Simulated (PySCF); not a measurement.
**C₄H₉FSi: density, localisation and related maps**

```xyz
15

C    -1.8336   -0.2870   -0.1504
C    -0.4867    0.4140   -0.1228
C     0.5429   -0.1189   -1.1476
Si    1.9433   -0.0884    0.1538
C     0.3285    0.2044    1.1684
F     0.2874    1.2988    2.0173
H    -2.4827    0.1014    0.6321
H    -2.3216   -0.1319   -1.1109
H    -1.7071   -1.3578    0.0030
H    -0.6321    1.4879   -0.2608
H     0.2782   -1.1209   -1.4829
H     0.6393    0.5028   -2.0343
H     2.8214    1.0750    0.1185
H     2.6557   -1.3327    0.4328
H    -0.0375   -0.6386    1.7618
```

Geometry: GFN2-xTB.

Computed with PBE0/pcSseg-1, SCF density, gas phase, non-relativistic (PySCF 2.14.0).

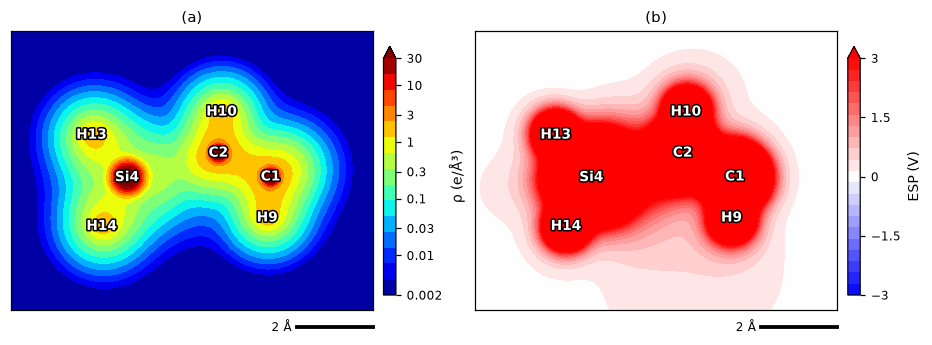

Figure 1. (a) electron density; (b) electrostatic potential on the plane of atoms C2, C1 and H9.

Q: Interpret the plot.

A: The section cuts through C, Si and H sites. C–C (1.52 Å): ρ is about 1.7 e/Å³ halfway. C–H (1.09 Å): ρ is about 2 e/Å³ halfway. Si–H (1.46 Å): ρ is about 0.81 e/Å³ halfway. The potential has no marked negative region in this plane.

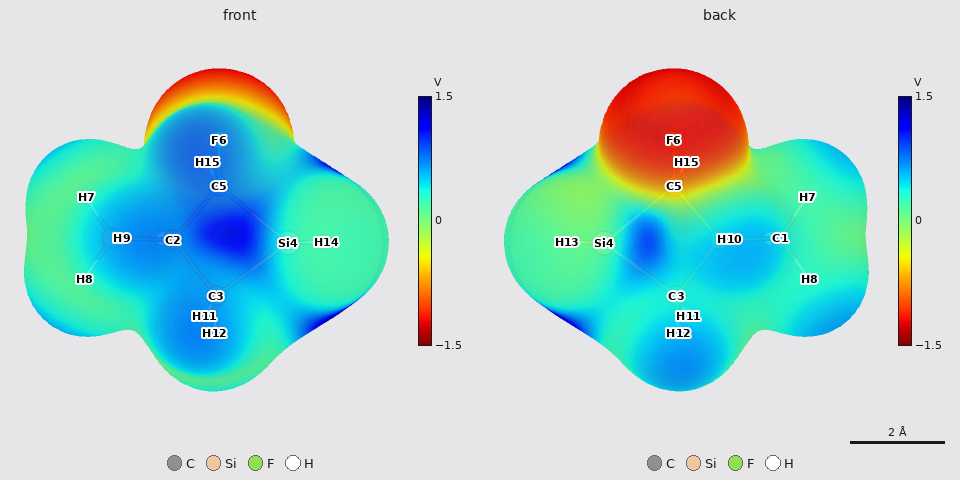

Figure 2. The electrostatic potential painted on the density surface at 0.002 e/bohr³, seen from the front and from behind; red is negative and blue positive.

Q: Where is the surface potential most negative and most positive?

A: The most negative region (about −1.2 V) lies over F6, the most positive (about +1.3 V) over Si4.

Run time: the PBE0/pcSseg-1 NMR shielding run behind this (15 atoms in its input) took 20 s on one thread of Arm Neoverse V2, with a peak memory of 0.72 GiB. The host was shared, so the time is rough.
